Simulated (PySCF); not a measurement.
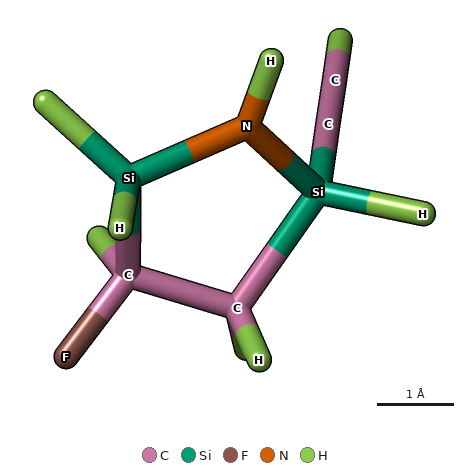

Fig. 1: The structure as given in the input (stick view, seen at a tilt).

## Run report: C4H8FNSi2, NMR shielding calculation

- system: C4H8FNSi2, SMILES C#C[Si@@H]1C[C@@H](F)[SiH2]N1
- method: GIAO PBE0/pcSseg-1 NMR shielding, non-relativistic, IEF-PCM dimethylsulfoxide (PySCF 2.14.0)

The geometry comes from this level: PBE0-D3(BJ)/def2-SVP. It belongs to a series of runs on one base structure; here: solvent dimethylsulfoxide. Figures and captions count atoms from 1; the log counts them from 0 in places.

## The input
```
{"job": {"kind": "nmr", "xc": "PBE0", "basis": "pcSseg-1", "solvent": "dimethylsulfoxide", "pop": false}, "charge": 0, "multiplicity": 1}
C      2.391192    -1.920997     1.000220
C      1.528026    -1.063822     0.944782
Si     0.212711     0.223118     0.873076
C     -1.441311    -0.505435     0.328702
C     -1.465131    -0.483349    -1.193298
F     -2.748961    -0.650056    -1.687220
Si    -0.666572     1.161812    -1.762612
N      0.452750     1.345520    -0.434964
H      3.155375    -2.676996     1.044485
H      0.169022     0.869988     2.215391
H     -1.636868    -1.508622     0.739317
H     -2.231562     0.167576     0.706165
H     -0.851192    -1.319955    -1.577602
H      0.016765     1.054753    -3.087667
H     -1.686491     2.252442    -1.855130
H      1.224228     2.003521    -0.449966
```

The first line tells a small driver script what to run in PySCF; the rest is the geometry in Å.

Run on 1 CPU thread, shared host.

## The program's output
```
coarse grid: 14704 points
cycle   1  E = -890.0344860746  dE =  8.249e-01  |g| = 6.637e-01  |ddm| = 3.767e+00
cycle   2  E = -889.9852647951  dE =  4.922e-02  |g| = 8.481e-01  |ddm| = 1.153e+00
cycle   3  E = -890.1202708420  dE = -1.350e-01  |g| = 1.051e-01  |ddm| = 6.891e-01
cycle   4  E = -890.1224146934  dE = -2.144e-03  |g| = 4.317e-02  |ddm| = 1.177e-01
cycle   5  E = -890.1227865115  dE = -3.718e-04  |g| = 1.949e-02  |ddm| = 3.903e-02
cycle   6  E = -890.1228737406  dE = -8.723e-05  |g| = 4.403e-03  |ddm| = 1.507e-02
cycle   7  E = -890.1228780055  dE = -4.265e-06  |g| = 1.249e-03  |ddm| = 3.885e-03
final grid: 134256 points
cycle   8  E = -890.1743537797  dE = -3.102e-05  |g| = 7.224e-03  |ddm| = 3.023e-02
cycle   9  E = -890.1743442960  dE =  9.484e-06  |g| = 9.969e-03  |ddm| = 1.369e-02
cycle  10  E = -890.1743659763  dE = -2.168e-05  |g| = 1.058e-03  |ddm| = 7.447e-03
cycle  11  E = -890.1743661746  dE = -1.983e-07  |g| = 3.991e-04  |ddm| = 1.024e-03
cycle  12  E = -890.1743662058  dE = -3.119e-08  |g| = 1.804e-04  |ddm| = 3.539e-04
cycle  13  E = -890.1743662133  dE = -7.544e-09  |g| = 3.356e-05  |ddm| = 1.334e-04
cycle  14  E = -890.1743662135  dE = -2.210e-10  |g| = 1.139e-05  |ddm| = 3.872e-05
```

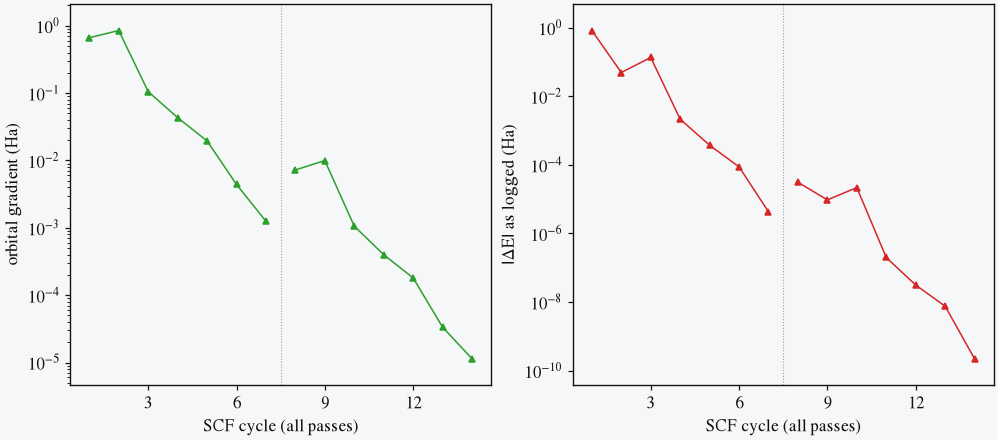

Fig. 2: Convergence of the self-consistent field: orbital gradient and size of the energy change against the SCF cycle. The dotted line marks the change from a coarse to the final integration grid. The first 7 cycles use a coarse grid, the final grid takes over at cycle 8, and the field converges after 14 cycles in all.

```
converged SCF energy = -890.1743662135

GIAO shielding tensors (ppm)
atom      isotropic    diamagn.    paramagn.     s11        s22        s33       span
  0 C       79.052     261.529    -182.477     -4.547      1.899    239.803    244.350
  1 C       94.376     260.132    -165.756     -6.263     -2.716    292.105    298.368
  2 Si     386.215     880.573    -494.358    343.173    377.996    437.476     94.303
  3 C      164.281     255.726     -91.445    144.723    169.509    178.610     33.888
  4 C       98.827     251.377    -152.550     46.824     75.520    174.136    127.312
  5 F      425.016     471.302     -46.286    381.107    413.744    480.196     99.089
  6 Si     377.265     878.784    -501.520    345.904    362.933    422.956     77.052
  7 N      249.075     326.287     -77.212    224.098    237.958    285.168     61.070
  8 H       28.354      31.944      -3.590     23.378     23.543     38.141     14.763
  9 H       26.282      27.797      -1.514     22.438     24.388     32.022      9.584
 10 H       29.362      30.213      -0.851     25.933     26.539     35.614      9.681
 11 H       29.572      30.576      -1.005     26.277     27.279     35.159      8.882
 12 H       25.839      30.895      -5.056     22.366     26.971     28.180      5.814
 13 H       26.324      27.672      -1.348     23.154     24.049     31.770      8.617
 14 H       26.533      27.650      -1.117     23.412     24.116     32.070      8.658
 15 H       30.512      30.089       0.423     21.757     26.158     43.620     21.863
```

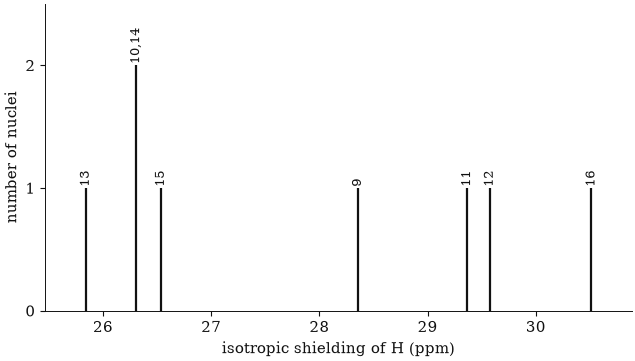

Fig. 3: Isotropic shieldings of the hydrogen nuclei in this fixed geometry, labelled by atom number; shielding grows to the right, so chemical shift grows to the left. The least shielded is H13 (25.8 ppm), the most shielded H16 (30.5 ppm).

## Results in brief

```csv
quantity,value
outcome,converged
total energy,−890.174366 hartree
HOMO,−7.52 eV
LUMO,−0.36 eV
dipole moment,2.78 D
"isotropic shielding, C",79.1 to 164.3 ppm
"isotropic shielding, Si",377.3 to 386.2 ppm
"isotropic shielding, F",425.0 ppm
"isotropic shielding, N",249.1 ppm
"isotropic shielding, H",25.8 to 30.5 ppm
wall time,20 s
peak memory,1 GiB
```
